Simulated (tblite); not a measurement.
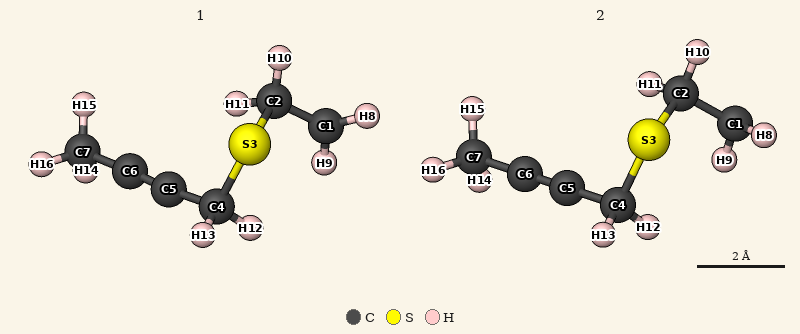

Two geometries of C$_{6}$H$_{9}$S (multiplicity 2), drawn at one scale. One is the start of a relaxation, the other its converged end. A ball-and-stick model, seen at a tilt.

Method: tblite 0.8.0, GFN2-xTB geometry optimisation, gas phase. 

Which geometry has the lower energy?

Structure 1 is the relaxed one. After 98 geometry steps the energy has fallen by 0.833 eV. The largest move after the best rigid fit is that of H8, 0.64 Å. Largest moves by element: H 0.64 Å, S 0.24 Å, C 0.24 Å. Among the contacts that change: C2–S3 1.810 → 1.934 Å, C1–C2 1.540 → 1.426 Å, C1–H8 1.121 → 1.074 Å, C4–H13 1.138 → 1.091 Å. Among the angles between lasting bonds that change: C2–S3–C4 112.4° → 99.0°, C2–C1–H8 108.5° → 120.4°, S3–C2–H10 112.6° → 101.3°. Cost: 0.6 s on 1 thread of Arm Neoverse V1 (shared host).
